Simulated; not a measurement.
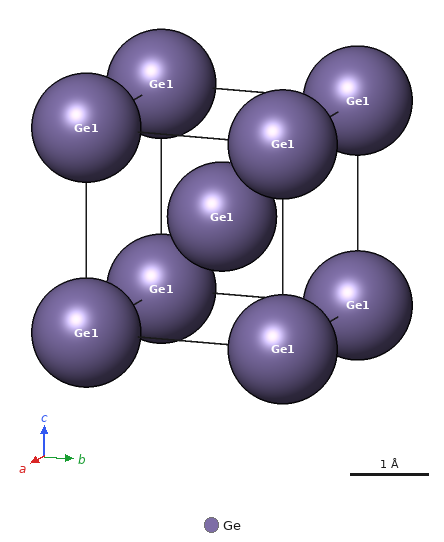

*The input geometry (spheres-only view of the cell 2 times as large as that of the calculation, set on its symmetry axes, seen slightly off an axis; atoms are numbered from 1 in the order of the input). An atom can appear more than once, as a periodic image.*

**Single-point calculation of Ge**

The run: single-point calculation of Ge (1 atom in the cell). Method and program: DFT, LDA, all-electron LAPW.

## The input
```yaml
crystal:
  lattice:
    - [-1.3502755144, 1.3502755144, 1.3502755144]
    - [1.3502755144, -1.3502755144, 1.3502755144]
    - [1.3502755144, 1.3502755144, -1.3502755144]
  atoms:
    - { symbol: Ge, position: [0.0, 0.0, 0.0] }
kpoints:
  mp_grid: { grid: [18, 18, 18] }
scf:
  occupations: { method: fermi_dirac, width: 0.1 }
  convergence: { dr2_threshold: 0.0 }
  max_iter: 50
hamiltonian:
  xc: lda
  pseudopotentials: { kind: all_electron, lapw: { basis_error: 0.001 } }
output:
  forces: true
  stress: true
  eigenvalues: true
  populations: true
```

Machine: 1 thread of Arm Neoverse V1, 24 GiB of memory available, shared host.

Command:
```bash
dft run input.yaml --threads 1 --pin off --max-ram 2048MiB --backend cpu --events-out ev --progress --plain --runs-dir out
```

## Log
```
Error: invalid value for `scf.convergence.dr2_threshold`: must be finite and > 0; got 0 eV
```

## What the run reported

```csv
quantity,value
outcome,refused by the program
space group (tolerance 0.01 Å),Im-3m (229)
```

## What went wrong

A setting was made wrong on purpose: a threshold that can't be met (`scf.convergence.dr2_threshold`). The program refused the input: “invalid value for `scf.convergence.dr2_threshold`: must be finite and > 0; got 0 eV”

Cost: the run behind this lasted 0.03 s of wall time on one thread of Arm Neoverse V1. The machine was shared, so the time is rough. The program was a development build.
